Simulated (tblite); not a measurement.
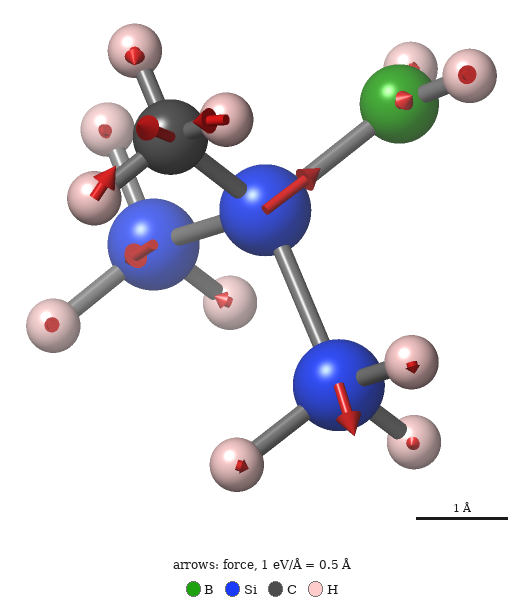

Starting geometry of CH11BSi3 with the computed forces as red arrows. Style: ball-and-stick. Shown from a free direction.

These are results of tblite, GFN2-xTB geometry optimisation, gas phase, not measurements. 

### What follows when this structure is relaxed?

It isn't relaxed: the largest force vector, on a Si atom, is 1.71 eV/Å. The final displacements have little in common with the starting forces (cosine between the two patterns 0.24). The energy falls by 47.9 kJ/mol in 112 geometry steps. The atom that moves furthest after the best rigid fit is an H atom (1.01 Å). Largest moves by element: H 1.01 Å, Si 0.13 Å, B 0.13 Å, C 0.06 Å. Near-neighbour distances that change, for instance: Si–Si 2.231 → 2.350 Å, C–Si 1.852 → 1.926 Å, C–H 1.117 → 1.087 Å, H–Si 1.485 → 1.465 Å. Bond angles that change, for instance: C–Si–Si 110.3° → 105.1°, Si–Si–H 109.1° → 113.9°, H–Si–H 110.7° → 105.9°. Among other motions, groups turn about B–Si by about 60°.

Run time: the GFN2-xTB geometry optimisation behind this (16 atoms in its input) needed 1.4 s on one thread of Arm Neoverse N1, with a peak memory of 0.18 GiB. The host was shared with other jobs, which can slow a run.
